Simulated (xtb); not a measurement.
# C2H7B5 (charge −2): single-point calculation

The run: single-point calculation of C2H7B5, charge −2. Method and program: GFN2-xTB (xtb 6.7.1).

The run did not end well. The geometry comes from this level: GFN2-xTB.

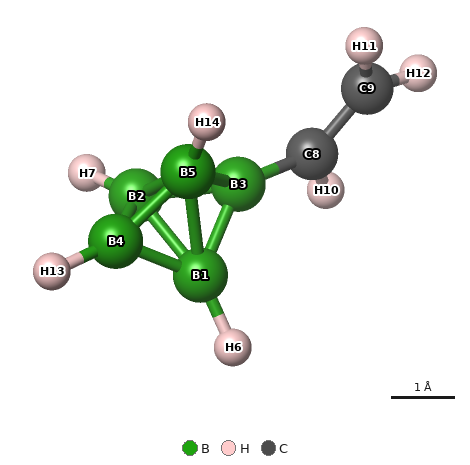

Fig. 1: The structure as given in the input (ball-and-stick view, seen at an oblique angle; atoms are numbered from 1 in the order of the input). Bond lengths as drawn: B–B 1.60 to 1.89 Å, B–C 1.53 Å, B–H 1.25 to 1.28 Å, C–C 1.37 Å and C–H 1.09 to 1.12 Å.

**Input (start.xyz)**
```
14
[closo-1-(vinyl)B5H4]2-
B     -0.393550     0.101140     1.574070
B      0.127390    -1.374860     0.747300
B      0.177840     0.091270     0.014910
B     -1.343600    -1.235100     1.523070
B     -1.379600    -0.523810     0.085810
H     -0.221060     0.963940     2.478010
H      0.920000    -2.354470     0.683440
C      1.161690     0.904590    -0.832320
C      1.080410     1.387470    -2.113410
H      2.135170     1.178220    -0.358790
H      0.207830     1.224200    -2.742450
H      1.880660     1.963070    -2.611390
H     -2.064970    -1.933310     2.316780
H     -2.288220    -0.392340    -0.765040
```

Launched with:
```bash
xtb start.xyz --gfn 2 -c -2 --iterations 3 | tee out.txt
```

**Output**
```
* xtb version 6.7.1
   ID    Z sym.   atoms
    1    5 B      1-5
    2    1 H      6, 7, 10-14
    3    6 C      8, 9

           -------------------------------------------------
          |                Calculation Setup                |
           -------------------------------------------------

          program call               : xtb start.xyz --gfn 2 -c -2 --iterations 3
          coordinate file            : start.xyz
          omp threads                :                     1

           -------------------------------------------------
          |                 G F N 2 - x T B                 |
           -------------------------------------------------

      * Hamiltonian:
        H0-scaling (s, p, d)           1.850000    2.230000    2.230000
        zeta-weighting                 0.500000
      * Dispersion:
        s8                             2.700000
        a1                             0.520000
        a2                             5.000000
        s9                             5.000000
      * Repulsion:
        kExp                           1.500000    1.000000
        rExp                           1.000000
      * Coulomb:
        alpha                          2.000000
        third order                    shell-resolved
        anisotropic                    true
        a3                             3.000000
        a5                             4.000000
        cn-shift                       1.200000
        cn-exp                         4.000000
        max-rad                        5.000000

          ...................................................
          :                      SETUP                      :
          :.................................................:
          :  # basis functions                  35          :
          :  # atomic orbitals                  35          :
          :  # shells                           21          :
          :  # electrons                        32          :
          :  max. iterations                     3          :
          :  Hamiltonian                  GFN2-xTB          :
          :  restarted?                      false          :
          :  GBSA solvation                  false          :
          :  PC potential                    false          :
          :  electronic temp.          300.0000000     K    :
          :  accuracy                    1.0000000          :
          :  -> integral cutoff          0.2500000E+02      :
          :  -> integral neglect         0.1000000E-07      :
          :  -> SCF convergence          0.1000000E-05 Eh   :
          :  -> wf. convergence          0.1000000E-03 e    :
          :  Broyden damping             0.4000000          :
          :  net charge                         -2          :
          :  unpaired electrons                  0          :
          ...................................................

 iter      E             dE          RMSdq      gap      omega  full diag
   1    -13.4051027 -0.134051E+02  0.121E+01    0.85       0.0  T
   2    -13.6690207 -0.263918E+00  0.100E+01    1.68       1.0  T
   3    -14.0708853 -0.401865E+00  0.627E+00    2.25       1.0  T

   *** convergence criteria cannot be satisfied within 3 iterations ***

         #    Occupation            Energy/Eh            Energy/eV
      -------------------------------------------------------------
         1        2.0000           -0.2227819              -6.0622
       ...           ...                  ...                  ...
        10        2.0000           -0.0262355              -0.7139
        11        2.0000           -0.0141581              -0.3853
        12        2.0000            0.0408926               1.1127
        13        2.0000            0.0574743               1.5640
        14        2.0000            0.0636288               1.7314
        15        2.0000            0.0888608               2.4180
        16        2.0000            0.1010858               2.7507 (HOMO)
        17                          0.1835989               4.9960 (LUMO)
        18                          0.2533609               6.8943
        19                          0.2826395               7.6910
        20                          0.3765860              10.2474
        21                          0.4657207              12.6729
       ...                                ...                  ...
        35                          1.3472732              36.6612
      -------------------------------------------------------------
                  HL-Gap            0.0825131 Eh            2.2453 eV
             Fermi-level            0.1423424 Eh            3.8733 eV

 SCC (total)                   0 d,  0 h,  0 min,  0.012 sec
 SCC setup                      ...        0 min,  0.000 sec (  1.451%)
 Dispersion                     ...        0 min,  0.000 sec (  1.085%)
 classical contributions        ...        0 min,  0.000 sec (  0.339%)
 integral evaluation            ...        0 min,  0.002 sec ( 20.741%)
 iterations                     ...        0 min,  0.002 sec ( 20.641%)
 molecular gradient             ...        0 min,  0.006 sec ( 53.476%)
 printout                       ...        0 min,  0.000 sec (  2.045%)

########################################################################
[ERROR] Program stopped due to fatal error
-3- Single point calculation terminated
-2- xtb_calculator_singlepoint: Electronic structure method terminated
-1- scf: Self consistent charge iterator did not converge
########################################################################
```

**Standard error**
```
ERROR STOP
Error termination. Backtrace:
abnormal termination of xtb
```

**What the run reported**

| quantity | value |
| --- | --- |
| outcome | not converged |
| electrons treated | 32 |
| basis functions | 35 |
| HOMO | 2.75 eV |
| LUMO | 5.00 eV |
| hardware | 1 thread of Intel Xeon @ 2.50GHz (Skylake/Cascade Lake), 189 GiB of memory available, shared host |
| peak memory | 0.073 GiB |

Settings chosen away from the usual ones: method = gfn2-xtb; task = energy; x = {"max_iter": 3}. The run did not converge. Its last values are not results.

Timing: the xtb run behind this (14 atoms in its input) lasted 0.12 s of wall time on one thread of Intel Xeon at 2.5 GHz (Skylake/Cascade Lake). The machine was shared, so the time is rough.
